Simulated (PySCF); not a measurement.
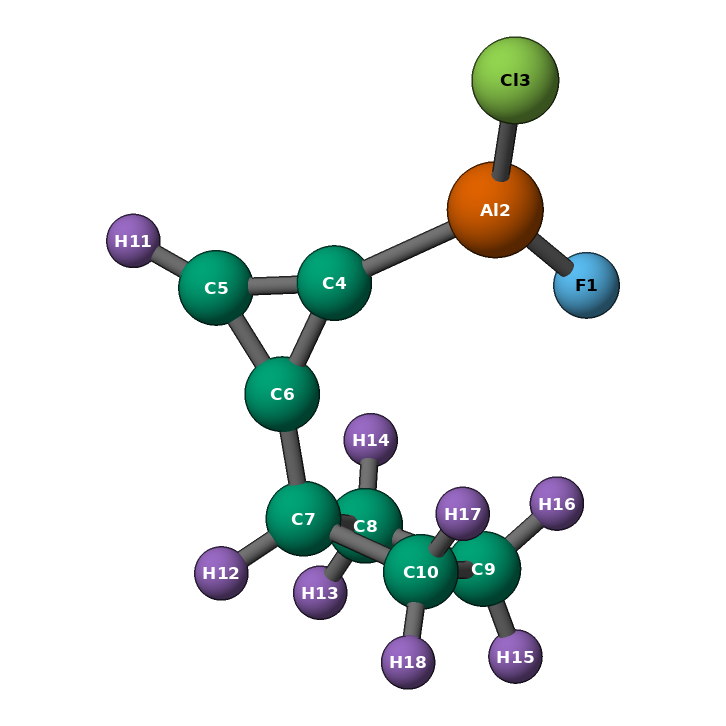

Charge +1, singlet. Computed geometry: GFN2-xTB optimisation. No frequency run is at hand to confirm it as a minimum. Method: GIAO PBE0/pcSseg-1 NMR shielding, non-relativistic, gas phase (PySCF 2.14.0). Principal shieldings σ11 ≤ σ22 ≤ σ33, span Ω = σ33 − σ11, skew κ = 3(σiso − σ22)/Ω.

Give the shielding tensors of the Cl atoms.

```csv
atom,σ11,σ22,σ33,σiso,Ω,κ
Cl3,845.1,924.1,1087.3,952.1,242.2,0.35
```

Shieldings and span in ppm.

The geometry is semi-empirical. Around Al such bond lengths and angles can be off by a tenth of an ångström or more and by several degrees, and values that hang on the shape move with them.

The PBE0/pcSseg-1 NMR shielding run behind this (18 atoms in its input) needed 1.9 min of wall time on one thread of AMD EPYC, with a peak memory of 0.99 GiB. The host was shared with other jobs, which can slow a run.
